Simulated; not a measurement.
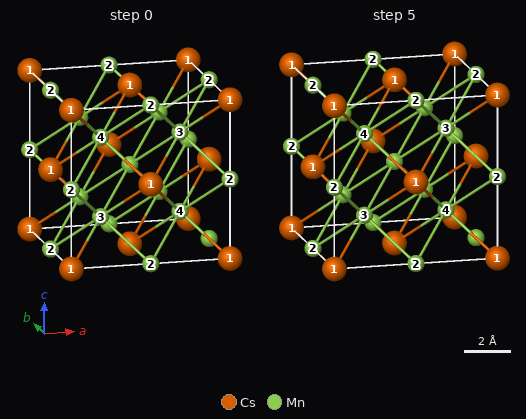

The structure of solid CsMn₃ (built on the BiF3 (D0_3)_225 type) before (left) and after (right) a relaxation, at one scale.

Style: ball-and-stick. Shown: the conventional cell (4 times the calculation's cell), slightly off an axis. Lengths and directions refer to the drawn axes.

Case: BiF3 (D0_3) type (Fm-3m, No. 225).

These are results of DFT PBE, scalar-relativistic, plane waves, PAW, not measurements.

Input file:
```yaml
crystal:
  lattice:
    - [0.0, 3.6414535112, 3.6414535112]
    - [3.6414535112, 0.0, 3.6414535112]
    - [3.6414535112, 3.6414535112, 0.0]
  atoms:
    - { symbol: Cs, position: [0.0, 0.0, 0.0] }
    - { symbol: Mn, position: [0.5, 0.5, 0.5], spin: 4.57 }
    - { symbol: Mn, position: [0.25, 0.25, 0.25], spin: 4.53 }
    - { symbol: Mn, position: [0.75, 0.75, 0.75], spin: 4.53 }
basis:
  ecutwfc: 420
kpoints:
  mp_grid: { grid: [12, 12, 12] }
hamiltonian:
  xc: pbe
scf:
  occupations: { method: gaussian, width: 0.1 }
output:
  forces: true
  stress: true
  eigenvalues: true
  populations: true
magnetization:
  spin_polarized: true
relax:
  adjacent_minimum: "off"
  f_tol: 0.01
  max_steps: 80
  cell: { stress_tol: 0.05 }
```

Launched with:
```bash
dft run input.yaml --threads 1 --pin off --max-ram 2560MiB --backend cpu --events-out ev --progress --plain --runs-dir out
```

Question: Describe what moved and what it gained.

Answer: The atoms keep their places relative to the cell (all moves are under 0.005 Å). The drawn cell changes as follows: a = b = c 7.283 → 7.488 Å (+2.8 %); the volume changes by +8.7 %. Near-neighbour distances that change, for instance: Mn2–Mn3 3.154 → 3.242 Å, Cs1–Mn3 3.154 → 3.242 Å. The space group stays Fm-3m (No. 225). Over 4 accepted moves (5 points after the start) the energy falls by 8.1 meV per atom. All forces vanish by symmetry, so only the cell relaxes. Pressure: 1.08 GPa at the start and 0.01 GPa at the end. At 1 point the geometry stayed and the basis and grid were re-selected for the new cell (energy shift of 0.4 meV per atom at most each time). The run may lie on a higher electronic state than the lowest, so the end point isn't shown to be the ground-state structure. Cost: 3.7 min on 1 thread of Arm Neoverse V2, on a shared host, peak memory 0.71 GiB.
